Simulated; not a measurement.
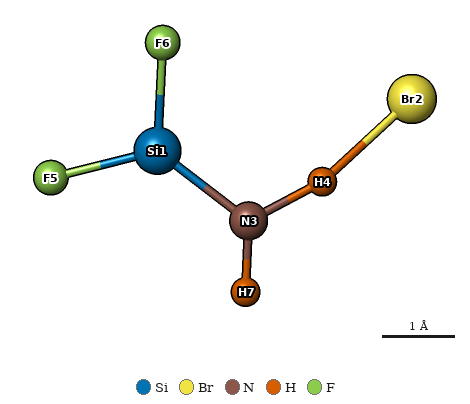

The input geometry (ball-and-stick view, seen on its broad side; atoms are numbered from 1 in the order of the input). Bond lengths as drawn: Br–H 1.81 Å, F–Si 1.56 to 1.57 Å, H–N 1.01 to 1.19 Å and N–Si 1.60 Å.

## Molecular dynamics of SiNH₂BrF₂ (part 1 of 3)

The run: molecular dynamics of SiNH₂BrF₂. Method and program: UKS B3LYP-D4/def2-mTZVP.

It belongs to a series of runs on one base structure; here: dynamics from the highest image of the converged band. Figures and captions count atoms from 1; the log counts them from 0 in places.

Input
```yaml
crystal:
  periodic: [false, false, false]
  atoms:
    - { symbol: Si, position_ang: [-1.017451, -0.147841, -0.070471] }
    - { symbol: Br, position_ang: [2.214747, 0.577449, 1.629802] }
    - { symbol: "N", position_ang: [0.476587, -0.179787, -0.655409] }
    - { symbol: H, position_ang: [1.318524, 0.02503, 0.159565] }
    - { symbol: F, position_ang: [-2.332857, 0.239465, -0.837605] }
    - { symbol: F, position_ang: [-1.377868, -0.542817, 1.392803] }
    - { symbol: H, position_ang: [0.718318, 0.028701, -1.618685] }
magnetization:
  spin_polarized: true
basis:
  gaussian: { orbitals: def2-mTZVP }
hamiltonian:
  xc: b3lyp
  dispersion: d4
md:
  timestep: 0.5
  n_steps: 200
  ensemble: nve
  temperature: 300.0
  initial_velocities: maxwell_boltzmann
  seed: 10213
```

Hardware: 4 threads of Arm Neoverse N1, 16 GiB of memory available, shared host.

Run as:
```bash
dft run input.yaml --threads 4 --pin off --max-ram 5120MiB --backend cpu --events-out ev --progress --plain --runs-dir out
```

The program's output
```
Engine: dft, aarch64-unknown-linux-gnu
Functional definition: B3LYP
  parameter a0 = 0.2
  parameter ax = 0.72
  parameter ac = 0.81
  exchange = (1 - a0 - ax)*slater_x + ax*b88_x + a0*exact_x
  correlation = (1 - ac)*vwn_rpa_c + ac*lyp_c
1128 factors; integrals over basis functions are off by at most 5.9e-4 eV
mean field evaluation 1: about -84876.4356 eV, gradient 5.4e1 eV
mean field evaluation 2: about -84847.7099 eV, gradient 9.0e1 eV
mean field evaluation 4: about -84886.5625 eV, gradient 8.8e0 eV
mean field evaluation 8: about -84886.7843 eV, gradient 4.5e-1 eV
mean field evaluation 16: about -84886.7852 eV, gradient 4.8e-5 eV
mean field -84886.78521784 eV, -3119.5318184259 hartree, gradient 4.8e-5 eV, S^2 0.000000; 0 other end points of the search recorded, 0 dependent functions left out
the calculation of the forces begins
reference -84886.78545510 eV, -3119.5318271450 hartree; 38, 38 occupied and 83, 83 virtual orbitals, 1128 factors
md step     0: t =     0.00 fs  T =   300.0 K  F+E_penalty+E_count = -84887.05037074 eV  E_kin = 0.193890 eV  conserved = -84886.85648074 eV  (31 SCF iters)
these checks for a lower state are left out or cut short: starts, cluster_reference, orbital_swaps, neighbouring_geometries, increment
1128 factors; integrals over basis functions are off by at most 5.9e-4 eV
mean field -84886.78329381 eV, -3119.5317477191 hartree, gradient 1.9e-5 eV, S^2 0.000000; 0 other end points of the search recorded, 0 dependent functions left out
the calculation of the forces begins
reference -84886.78353097 eV, -3119.5317564346 hartree; 38, 38 occupied and 83, 83 virtual orbitals, 1128 factors
md step     1: t =     0.50 fs  T =   297.1 K  F+E_penalty+E_count = -84887.04845786 eV  E_kin = 0.192013 eV  conserved = -84886.85644459 eV  (28 SCF iters, 3 dispersion substeps)
[... from here on the SCF iterations and repeated set-up lines of each step are left out, up to the last step ...]
md step     2: t =     1.00 fs  T =   288.8 K  F+E_penalty+E_count = -84887.04300815 eV  E_kin = 0.186673 eV  conserved = -84886.85633516 eV  (28 SCF iters, 3 dispersion substeps)
md step     3: t =     1.50 fs  T =   277.8 K  F+E_penalty+E_count = -84887.03573236 eV  E_kin = 0.179533 eV  conserved = -84886.85619978 eV  (28 SCF iters, 3 dispersion substeps)
md step     4: t =     2.00 fs  T =   267.1 K  F+E_penalty+E_count = -84887.02872243 eV  E_kin = 0.172617 eV  conserved = -84886.85610502 eV  (28 SCF iters, 3 dispersion substeps)
md step     5: t =     2.50 fs  T =   258.9 K  F+E_penalty+E_count = -84887.02344176 eV  E_kin = 0.167345 eV  conserved = -84886.85609660 eV  (28 SCF iters, 3 dispersion substeps)
md step     6: t =     3.00 fs  T =   253.5 K  F+E_penalty+E_count = -84887.02003592 eV  E_kin = 0.163867 eV  conserved = -84886.85616939 eV  (28 SCF iters, 3 dispersion substeps)
md step     7: t =     3.50 fs  T =   249.3 K  F+E_penalty+E_count = -84887.01740846 eV  E_kin = 0.161137 eV  conserved = -84886.85627152 eV  (28 SCF iters, 3 dispersion substeps)
md step     8: t =     4.00 fs  T =   243.9 K  F+E_penalty+E_count = -84887.01399638 eV  E_kin = 0.157656 eV  conserved = -84886.85634046 eV  (28 SCF iters, 3 dispersion substeps)
md step     9: t =     4.50 fs  T =   235.8 K  F+E_penalty+E_count = -84887.00872208 eV  E_kin = 0.152383 eV  conserved = -84886.85633901 eV  (28 SCF iters, 3 dispersion substeps)
md step    10: t =     5.00 fs  T =   224.8 K  F+E_penalty+E_count = -84887.00157489 eV  E_kin = 0.145305 eV  conserved = -84886.85627005 eV  (29 SCF iters, 3 dispersion substeps)
md step    11: t =     5.50 fs  T =   212.6 K  F+E_penalty+E_count = -84886.99359691 eV  E_kin = 0.137432 eV  conserved = -84886.85616482 eV  (28 SCF iters, 3 dispersion substeps)
md step    12: t =     6.00 fs  T =   201.7 K  F+E_penalty+E_count = -84886.98641184 eV  E_kin = 0.130347 eV  conserved = -84886.85606462 eV  (28 SCF iters, 3 dispersion substeps)
md step    13: t =     6.50 fs  T =   194.3 K  F+E_penalty+E_count = -84886.98158192 eV  E_kin = 0.125577 eV  conserved = -84886.85600452 eV  (28 SCF iters, 3 dispersion substeps)
md step    14: t =     7.00 fs  T =   191.9 K  F+E_penalty+E_count = -84886.98004973 eV  E_kin = 0.124045 eV  conserved = -84886.85600446 eV  (29 SCF iters, 3 dispersion substeps)
md step    15: t =     7.50 fs  T =   194.6 K  F+E_penalty+E_count = -84886.98181518 eV  E_kin = 0.125749 eV  conserved = -84886.85606616 eV  (29 SCF iters, 3 dispersion substeps)
md step    16: t =     8.00 fs  T =   200.7 K  F+E_penalty+E_count = -84886.98590847 eV  E_kin = 0.129736 eV  conserved = -84886.85617273 eV  (28 SCF iters, 3 dispersion substeps)
md step    17: t =     8.50 fs  T =   207.9 K  F+E_penalty+E_count = -84886.99066380 eV  E_kin = 0.134373 eV  conserved = -84886.85629112 eV  (29 SCF iters, 3 dispersion substeps)
md step    18: t =     9.00 fs  T =   213.3 K  F+E_penalty+E_count = -84886.99424803 eV  E_kin = 0.137868 eV  conserved = -84886.85637967 eV  (29 SCF iters, 3 dispersion substeps)
md step    19: t =     9.50 fs  T =   214.9 K  F+E_penalty+E_count = -84886.99531748 eV  E_kin = 0.138916 eV  conserved = -84886.85640174 eV  (29 SCF iters, 3 dispersion substeps)
md step    20: t =    10.00 fs  T =   212.3 K  F+E_penalty+E_count = -84886.99357418 eV  E_kin = 0.137229 eV  conserved = -84886.85634535 eV  (29 SCF iters, 3 dispersion substeps)
md step    21: t =    10.50 fs  T =   206.9 K  F+E_penalty+E_count = -84886.98992714 eV  E_kin = 0.133690 eV  conserved = -84886.85623702 eV  (32 SCF iters, 3 dispersion substeps)
md step    22: t =    11.00 fs  T =   201.0 K  F+E_penalty+E_count = -84886.98606276 eV  E_kin = 0.129927 eV  conserved = -84886.85613574 eV  (28 SCF iters, 3 dispersion substeps)
md step    23: t =    11.50 fs  T =   197.2 K  F+E_penalty+E_count = -84886.98353828 eV  E_kin = 0.127437 eV  conserved = -84886.85610105 eV  (29 SCF iters, 3 dispersion substeps)
md step    24: t =    12.00 fs  T =   196.1 K  F+E_penalty+E_count = -84886.98288081 eV  E_kin = 0.126726 eV  conserved = -84886.85615472 eV  (29 SCF iters, 3 dispersion substeps)
md step    25: t =    12.50 fs  T =   196.5 K  F+E_penalty+E_count = -84886.98326360 eV  E_kin = 0.126999 eV  conserved = -84886.85626496 eV  (29 SCF iters, 3 dispersion substeps)
md step    26: t =    13.00 fs  T =   195.9 K  F+E_penalty+E_count = -84886.98298168 eV  E_kin = 0.126613 eV  conserved = -84886.85636899 eV  (28 SCF iters, 3 dispersion substeps)
md step    27: t =    13.50 fs  T =   191.8 K  F+E_penalty+E_count = -84886.98040308 eV  E_kin = 0.123990 eV  conserved = -84886.85641270 eV  (29 SCF iters, 3 dispersion substeps)
md step    28: t =    14.00 fs  T =   183.2 K  F+E_penalty+E_count = -84886.97480631 eV  E_kin = 0.118429 eV  conserved = -84886.85637760 eV  (28 SCF iters, 3 dispersion substeps)
md step    29: t =    14.50 fs  T =   170.8 K  F+E_penalty+E_count = -84886.96668782 eV  E_kin = 0.110406 eV  conserved = -84886.85628185 eV  (29 SCF iters, 3 dispersion substeps)
md step    30: t =    15.00 fs  T =   156.8 K  F+E_penalty+E_count = -84886.95750327 eV  E_kin = 0.101339 eV  conserved = -84886.85616411 eV  (29 SCF iters, 3 dispersion substeps)
md step    31: t =    15.50 fs  T =   143.9 K  F+E_penalty+E_count = -84886.94907603 eV  E_kin = 0.093011 eV  conserved = -84886.85606492 eV  (29 SCF iters, 3 dispersion substeps)
md step    32: t =    16.00 fs  T =   134.5 K  F+E_penalty+E_count = -84886.94295923 eV  E_kin = 0.086946 eV  conserved = -84886.85601352 eV  (29 SCF iters, 3 dispersion substeps)
md step    33: t =    16.50 fs  T =   129.9 K  F+E_penalty+E_count = -84886.93996032 eV  E_kin = 0.083937 eV  conserved = -84886.85602327 eV  (29 SCF iters)
md step    34: t =    17.00 fs  T =   129.7 K  F+E_penalty+E_count = -84886.93992618 eV  E_kin = 0.083837 eV  conserved = -84886.85608920 eV  (29 SCF iters)
md step    35: t =    17.50 fs  T =   132.5 K  F+E_penalty+E_count = -84886.94182432 eV  E_kin = 0.085635 eV  conserved = -84886.85618897 eV  (29 SCF iters)
md step    36: t =    18.00 fs  T =   135.9 K  F+E_penalty+E_count = -84886.94410446 eV  E_kin = 0.087818 eV  conserved = -84886.85628662 eV  (30 SCF iters)
md step    37: t =    18.50 fs  T =   137.6 K  F+E_penalty+E_count = -84886.94527144 eV  E_kin = 0.088929 eV  conserved = -84886.85634195 eV  (30 SCF iters)
md step    38: t =    19.00 fs  T =   136.4 K  F+E_penalty+E_count = -84886.94451014 eV  E_kin = 0.088183 eV  conserved = -84886.85632681 eV  (30 SCF iters)
md step    39: t =    19.50 fs  T =   132.8 K  F+E_penalty+E_count = -84886.94210397 eV  E_kin = 0.085860 eV  conserved = -84886.85624362 eV  (29 SCF iters)
md step    40: t =    20.00 fs  T =   128.8 K  F+E_penalty+E_count = -84886.93937073 eV  E_kin = 0.083237 eV  conserved = -84886.85613363 eV  (30 SCF iters)
md step    41: t =    20.50 fs  T =   126.8 K  F+E_penalty+E_count = -84886.93801417 eV  E_kin = 0.081954 eV  conserved = -84886.85606055 eV  (30 SCF iters)
md step    42: t =    21.00 fs  T =   128.5 K  F+E_penalty+E_count = -84886.93915081 eV  E_kin = 0.083078 eV  conserved = -84886.85607329 eV  (29 SCF iters)
md step    43: t =    21.50 fs  T =   133.7 K  F+E_penalty+E_count = -84886.94257389 eV  E_kin = 0.086401 eV  conserved = -84886.85617253 eV  (33 SCF iters)
md step    44: t =    22.00 fs  T =   139.9 K  F+E_penalty+E_count = -84886.94674685 eV  E_kin = 0.090438 eV  conserved = -84886.85630918 eV  (28 SCF iters)
md step    45: t =    22.50 fs  T =   144.1 K  F+E_penalty+E_count = -84886.94954553 eV  E_kin = 0.093129 eV  conserved = -84886.85641646 eV  (29 SCF iters)
md step    46: t =    23.00 fs  T =   143.6 K  F+E_penalty+E_count = -84886.94927636 eV  E_kin = 0.092827 eV  conserved = -84886.85644899 eV  (29 SCF iters)
md step    47: t =    23.50 fs  T =   137.7 K  F+E_penalty+E_count = -84886.94538847 eV  E_kin = 0.088987 eV  conserved = -84886.85640102 eV  (29 SCF iters)
md step    48: t =    24.00 fs  T =   127.3 K  F+E_penalty+E_count = -84886.93858733 eV  E_kin = 0.082288 eV  conserved = -84886.85629963 eV  (29 SCF iters)
md step    49: t =    24.50 fs  T =   114.9 K  F+E_penalty+E_count = -84886.93043012 eV  E_kin = 0.074244 eV  conserved = -84886.85618659 eV  (29 SCF iters)
md step    50: t =    25.00 fs  T =   103.0 K  F+E_penalty+E_count = -84886.92267841 eV  E_kin = 0.066578 eV  conserved = -84886.85610049 eV  (29 SCF iters)
md step    51: t =    25.50 fs  T =    93.8 K  F+E_penalty+E_count = -84886.91668369 eV  E_kin = 0.060617 eV  conserved = -84886.85606667 eV  (27 SCF iters)
md step    52: t =    26.00 fs  T =    88.0 K  F+E_penalty+E_count = -84886.91298004 eV  E_kin = 0.056888 eV  conserved = -84886.85609227 eV  (29 SCF iters)
md step    53: t =    26.50 fs  T =    85.1 K  F+E_penalty+E_count = -84886.91116803 eV  E_kin = 0.055003 eV  conserved = -84886.85616547 eV  (28 SCF iters)
md step    54: t =    27.00 fs  T =    83.3 K  F+E_penalty+E_count = -84886.91010956 eV  E_kin = 0.053853 eV  conserved = -84886.85625666 eV  (29 SCF iters)
md step    55: t =    27.50 fs  T =    80.6 K  F+E_penalty+E_count = -84886.90840403 eV  E_kin = 0.052079 eV  conserved = -84886.85632481 eV  (28 SCF iters)
md step    56: t =    28.00 fs  T =    75.4 K  F+E_penalty+E_count = -84886.90503525 eV  E_kin = 0.048704 eV  conserved = -84886.85633098 eV  (28 SCF iters)
md step    57: t =    28.50 fs  T =    67.6 K  F+E_penalty+E_count = -84886.89996550 eV  E_kin = 0.043707 eV  conserved = -84886.85625869 eV  (28 SCF iters)
md step    58: t =    29.00 fs  T =    59.2 K  F+E_penalty+E_count = -84886.89436459 eV  E_kin = 0.038233 eV  conserved = -84886.85613135 eV  (28 SCF iters)
md step    59: t =    29.50 fs  T =    52.9 K  F+E_penalty+E_count = -84886.89022550 eV  E_kin = 0.034216 eV  conserved = -84886.85600979 eV  (29 SCF iters)
md step    60: t =    30.00 fs  T =    51.8 K  F+E_penalty+E_count = -84886.88942370 eV  E_kin = 0.033462 eV  conserved = -84886.85596183 eV  (29 SCF iters)
md step    61: t =    30.50 fs  T =    56.7 K  F+E_penalty+E_count = -84886.89269147 eV  E_kin = 0.036673 eV  conserved = -84886.85601870 eV  (28 SCF iters)
md step    62: t =    31.00 fs  T =    66.5 K  F+E_penalty+E_count = -84886.89915202 eV  E_kin = 0.043000 eV  conserved = -84886.85615247 eV  (28 SCF iters)
md step    63: t =    31.50 fs  T =    78.0 K  F+E_penalty+E_count = -84886.90673785 eV  E_kin = 0.050442 eV  conserved = -84886.85629541 eV  (29 SCF iters)
md step    64: t =    32.00 fs  T =    87.9 K  F+E_penalty+E_count = -84886.91321527 eV  E_kin = 0.056832 eV  conserved = -84886.85638358 eV  (29 SCF iters)
md step    65: t =    32.50 fs  T =    94.1 K  F+E_penalty+E_count = -84886.91717367 eV  E_kin = 0.060785 eV  conserved = -84886.85638912 eV  (29 SCF iters, 3 dispersion substeps)
md step    66: t =    33.00 fs  T =    96.2 K  F+E_penalty+E_count = -84886.91847691 eV  E_kin = 0.062152 eV  conserved = -84886.85632522 eV  (29 SCF iters, 3 dispersion substeps)
md step    67: t =    33.50 fs  T =    95.7 K  F+E_penalty+E_count = -84886.91808296 eV  E_kin = 0.061853 eV  conserved = -84886.85622996 eV  (32 SCF iters, 3 dispersion substeps)
md step    68: t =    34.00 fs  T =    94.9 K  F+E_penalty+E_count = -84886.91746344 eV  E_kin = 0.061318 eV  conserved = -84886.85614543 eV  (29 SCF iters, 3 dispersion substeps)
md step    69: t =    34.50 fs  T =    95.7 K  F+E_penalty+E_count = -84886.91794030 eV  E_kin = 0.061837 eV  conserved = -84886.85610346 eV  (30 SCF iters, 3 dispersion substeps)
md step    70: t =    35.00 fs  T =    99.1 K  F+E_penalty+E_count = -84886.92017500 eV  E_kin = 0.064056 eV  conserved = -84886.85611855 eV  (29 SCF iters, 3 dispersion substeps)
md step    71: t =    35.50 fs  T =   104.8 K  F+E_penalty+E_count = -84886.92393088 eV  E_kin = 0.067745 eV  conserved = -84886.85618616 eV  (29 SCF iters, 3 dispersion substeps)
md step    72: t =    36.00 fs  T =   111.2 K  F+E_penalty+E_count = -84886.92814637 eV  E_kin = 0.071863 eV  conserved = -84886.85628348 eV  (28 SCF iters, 3 dispersion substeps)
md step    73: t =    36.50 fs  T =   115.9 K  F+E_penalty+E_count = -84886.93130464 eV  E_kin = 0.074931 eV  conserved = -84886.85637335 eV  (29 SCF iters, 3 dispersion substeps)
md step    74: t =    37.00 fs  T =   117.0 K  F+E_penalty+E_count = -84886.93202715 eV  E_kin = 0.075613 eV  conserved = -84886.85641369 eV  (29 SCF iters, 3 dispersion substeps)
md step    75: t =    37.50 fs  T =   113.5 K  F+E_penalty+E_count = -84886.92972709 eV  E_kin = 0.073352 eV  conserved = -84886.85637518 eV  (28 SCF iters, 3 dispersion substeps)
md step    76: t =    38.00 fs  T =   106.4 K  F+E_penalty+E_count = -84886.92505001 eV  E_kin = 0.068790 eV  conserved = -84886.85626045 eV  (29 SCF iters, 3 dispersion substeps)
md step    77: t =    38.50 fs  T =    98.6 K  F+E_penalty+E_count = -84886.91980770 eV  E_kin = 0.063694 eV  conserved = -84886.85611339 eV  (29 SCF iters, 3 dispersion substeps)
md step    78: t =    39.00 fs  T =    93.3 K  F+E_penalty+E_count = -84886.91628587 eV  E_kin = 0.060283 eV  conserved = -84886.85600330 eV  (29 SCF iters, 3 dispersion substeps)
md step    79: t =    39.50 fs  T =    93.1 K  F+E_penalty+E_count = -84886.91618371 eV  E_kin = 0.060198 eV  conserved = -84886.85598568 eV  (29 SCF iters, 3 dispersion substeps)
md step    80: t =    40.00 fs  T =    98.6 K  F+E_penalty+E_count = -84886.91977612 eV  E_kin = 0.063710 eV  conserved = -84886.85606576 eV  (28 SCF iters, 3 dispersion substeps)
md step    81: t =    40.50 fs  T =   107.7 K  F+E_penalty+E_count = -84886.92583350 eV  E_kin = 0.069638 eV  conserved = -84886.85619560 eV  (29 SCF iters, 3 dispersion substeps)
md step    82: t =    41.00 fs  T =   117.6 K  F+E_penalty+E_count = -84886.93234334 eV  E_kin = 0.076037 eV  conserved = -84886.85630667 eV  (29 SCF iters, 3 dispersion substeps)
md step    83: t =    41.50 fs  T =   125.6 K  F+E_penalty+E_count = -84886.93755282 eV  E_kin = 0.081202 eV  conserved = -84886.85635095 eV  (29 SCF iters, 3 dispersion substeps)
md step    84: t =    42.00 fs  T =   130.6 K  F+E_penalty+E_count = -84886.94072194 eV  E_kin = 0.084401 eV  conserved = -84886.85632048 eV  (29 SCF iters, 3 dispersion substeps)
md step    85: t =    42.50 fs  T =   133.1 K  F+E_penalty+E_count = -84886.94227361 eV  E_kin = 0.086033 eV  conserved = -84886.85624093 eV  (29 SCF iters, 3 dispersion substeps)
md step    86: t =    43.00 fs  T =   135.0 K  F+E_penalty+E_count = -84886.94341504 eV  E_kin = 0.087262 eV  conserved = -84886.85615265 eV  (29 SCF iters, 3 dispersion substeps)
md step    87: t =    43.50 fs  T =   138.4 K  F+E_penalty+E_count = -84886.94551237 eV  E_kin = 0.089419 eV  conserved = -84886.85609296 eV  (29 SCF iters, 3 dispersion substeps)
```

Timing: the B3LYP-D4/def2-mTZVP dynamics run behind this (7 atoms in its input) took 16 min of wall time on 4 threads of Arm Neoverse N1. The machine was shared, and the program was a development build.
